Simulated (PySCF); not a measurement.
**NMR shielding calculation of C6H7ClF2**

The run: NMR shielding calculation of C6H7ClF2. Method and program: GIAO HF/MINI NMR shielding, non-relativistic, gas phase (PySCF 2.14.0).

The geometry comes from this level: GFN2-xTB. It belongs to a series of runs on one base structure; here: HF/MINI; conv 1e-06. Figures and captions count atoms from 1; the log counts them from 0 in places.

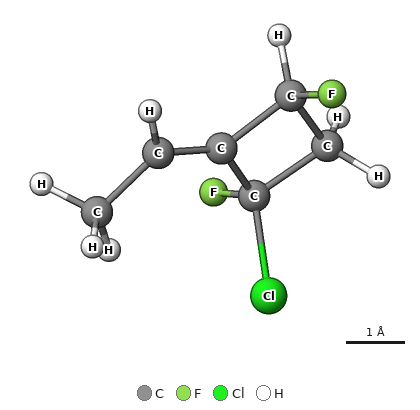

*The input geometry (ball-and-stick view, seen at a tilt).*

Summary

| quantity | value |
| --- | --- |
| outcome | converged |
| total energy | −884.191542 hartree |
| HOMO | −12.29 eV |
| LUMO | 1.89 eV |
| dipole moment | 1.75 D |
| isotropic shielding, C | 113.0 to 213.7 ppm |
| isotropic shielding, F | 441.9 to 492.5 ppm |
| isotropic shielding, Cl | 853.3 ppm |
| isotropic shielding, H | 24.1 to 29.3 ppm |
| hardware | 1 CPU thread, shared host |
| wall time | 2.7 s |
| peak memory | 0.42 GiB |

Notes

Settings chosen away from the usual ones: HF/MINI; conv 1e-06.

Input file
```
{"job": {"kind": "nmr", "xc": "HF", "basis": "MINI", "pop": true, "scf": {"conv": 1e-06}}, "charge": 0, "multiplicity": 1}
C      2.114197    -0.011901    -1.209059
C      1.255224    -0.697348    -0.209222
C      0.033673    -0.316855     0.124748
C     -0.999628    -0.826302     1.102760
F     -0.586682    -0.863692     2.411151
C     -1.894812     0.377970     0.756479
C     -0.856349     0.827751    -0.281329
F     -1.305933     0.779851    -1.571178
Cl    -0.181397     2.460481    -0.030206
H      2.419965    -0.720177    -1.977808
H      1.593298     0.818797    -1.675239
H      3.016768     0.357799    -0.723786
H      1.676465    -1.567176     0.278587
H     -1.416176    -1.813845     0.881816
H     -2.013222     1.070567     1.585447
H     -2.862989     0.133024     0.327878
```

The first line tells a small driver script what to run in PySCF; the rest is the geometry in Å.

Run as:
```bash
OMP_NUM_THREADS=1 python <driver script> task.json out
```

Log
```
final grid: 139808 points
cycle   1  E = -883.9909567258  dE =  2.248e+00  |g| = 6.733e-01  |ddm| = 6.064e+00
cycle   2  E = -884.1687014875  dE = -1.777e-01  |g| = 2.489e-01  |ddm| = 1.585e+00
cycle   3  E = -884.1894754830  dE = -2.077e-02  |g| = 6.064e-02  |ddm| = 4.561e-01
cycle   4  E = -884.1913371351  dE = -1.862e-03  |g| = 1.964e-02  |ddm| = 1.623e-01
cycle   5  E = -884.1915325429  dE = -1.954e-04  |g| = 3.651e-03  |ddm| = 5.100e-02
cycle   6  E = -884.1915411251  dE = -8.582e-06  |g| = 8.899e-04  |ddm| = 1.068e-02
cycle   7  E = -884.1915416950  dE = -5.698e-07  |g| = 2.765e-04  |ddm| = 2.750e-03
converged SCF energy = -884.1915416950

GIAO shielding tensors (ppm)
atom      isotropic    diamagn.    paramagn.     s11        s22        s33       span
  0 C      213.698     237.206     -23.508    200.029    218.543    222.523     22.494
  1 C      113.041     240.228    -127.187     16.099    106.308    216.715    200.616
  2 C      122.815     235.967    -113.152     42.008    143.208    183.230    141.222
  3 C      173.203     236.841     -63.638    157.475    165.282    196.851     39.376
  4 F      492.518     456.671      35.847    403.955    509.160    564.439    160.483
  5 C      192.746     240.888     -48.141    175.521    185.976    216.742     41.221
  6 C      162.293     232.865     -70.572    145.341    160.709    180.828     35.487
  7 F      441.865     457.399     -15.533    371.432    450.431    503.732    132.300
  8 Cl     853.303    1139.522    -286.219    692.679    786.324   1080.907    388.228
  9 H       29.281      26.752       2.530     23.927     25.404     38.513     14.585
 10 H       28.687      23.420       5.267     21.736     31.220     33.107     11.371
 11 H       29.244      26.055       3.188     24.293     25.369     38.070     13.777
 12 H       24.132      26.978      -2.846     20.295     23.724     28.377      8.083
 13 H       26.522      26.414       0.107     21.813     24.124     33.628     11.815
 14 H       28.054      27.908       0.146     22.832     26.316     35.012     12.181
 15 H       27.674      28.564      -0.891     22.204     25.035     35.782     13.578
```

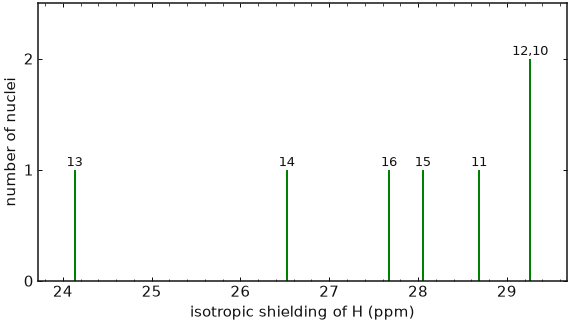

*Isotropic shieldings of the hydrogen nuclei in this fixed geometry, labelled by atom number; shielding grows to the right, so chemical shift grows to the left.*

The least shielded is H13 (24.1 ppm), the most shielded H10 (29.3 ppm).

Hardware used: one thread of Intel Xeon Platinum 8488C. The machine was shared with other jobs.
